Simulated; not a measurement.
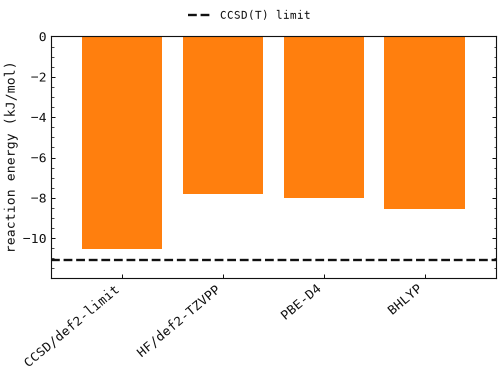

Electronic reaction energy of C₂H₆OSi (CO[Si]C) [singlet] + C₆H₆O (Oc1ccccc1) → CH₄OSi (C[Si]O) [singlet] + C₇H₈O (COc1ccccc1) (SMILES in brackets) at several levels (functionals in def2-TZVPP unless a basis is named), isolated molecules at PBE0-D4 triple-zeta geometries, minima by their frequencies, no zero-point or thermal terms. The line is frozen-core CCSD(T) at the basis limit (MP2 extrapolated from triple and quadruple zeta, plus CCSD(T) less MP2 in a smaller set). No dispersion term is added to BHLYP.

**Which level comes closest to the line (CCSD(T) limit), and which misses most?**

Closest CCSD/def2-limit (−10.5 kJ/mol), against −11.1 kJ/mol; farthest HF/def2-TZVPP (−7.8 kJ/mol).

**Give the values.**

```csv
level,kJ/mol,less CCSD(T) limit
CCSD/def2-limit,−10.5,0.6
HF/def2-TZVPP,−7.8,3.3
PBE-D4,−8.0,3.1
BHLYP,−8.6,2.5
CCSD(T) limit,−11.1,0.0
```

Known limits of this run: one conformer of each flexible molecule.
